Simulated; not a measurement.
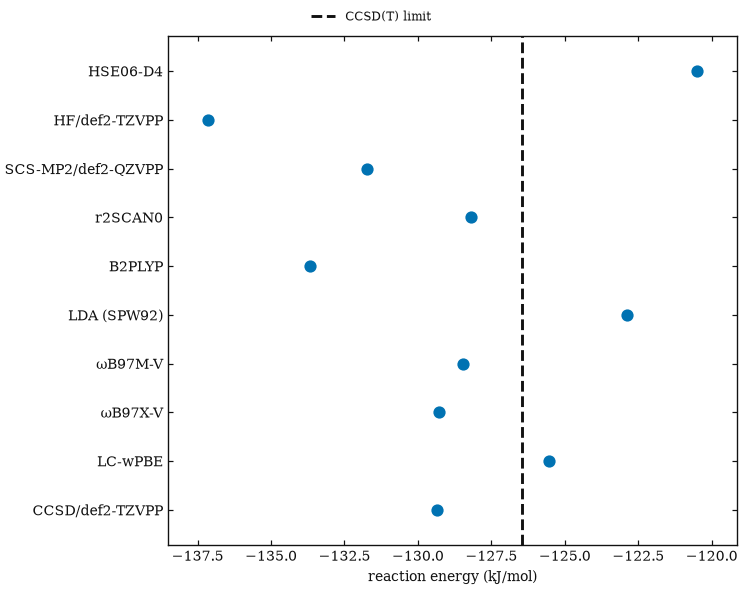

Electronic reaction energy of CH₇AlGe ([AlH2][CH2][GeH3]) + C₂H₆O₂ (CC(O)O) → C₂H₇AlO₂ (CC(O)[O][AlH2]) + CH₆Ge ([CH3][GeH3]) (SMILES in brackets) at several levels (functionals in def2-TZVPP unless a basis is named), isolated molecules at PBE0-D4 triple-zeta geometries, minima by their frequencies, no zero-point or thermal terms. The line is frozen-core CCSD(T) at the basis limit (MP2 extrapolated from triple and quadruple zeta, plus CCSD(T) less MP2 in a smaller set). B2PLYP holds a correlation term that converges slowly with the basis, so part of the distance to the limit is basis error. No dispersion term is added to r2SCAN0, B2PLYP and LC-wPBE. The distance of SCS-MP2/def2-QZVPP and CCSD/def2-TZVPP to the limit includes basis error.

What range do the values span, the line included?

From −137.2 kJ/mol (HF/def2-TZVPP) to −120.5 kJ/mol (HSE06-D4).

Give the values.

| level | kJ/mol | less CCSD(T) limit |
| --- | --- | --- |
| HSE06-D4 | −120.5 | 6.0 |
| HF/def2-TZVPP | −137.2 | −10.7 |
| SCS-MP2/def2-QZVPP | −131.7 | −5.3 |
| r2SCAN0 | −128.2 | −1.7 |
| B2PLYP | −133.7 | −7.2 |
| LDA (SPW92) | −122.9 | 3.6 |
| ωB97M-V | −128.5 | −2.0 |
| ωB97X-V | −129.3 | −2.8 |
| LC-wPBE | −125.5 | 0.9 |
| CCSD/def2-TZVPP | −129.3 | −2.9 |
| CCSD(T) limit | −126.5 | 0.0 |

Note: no scalar relativity up to krypton; outer-core shells are correlated without core-valence functions, which makes the correlated values less sure; one conformer of each flexible molecule.
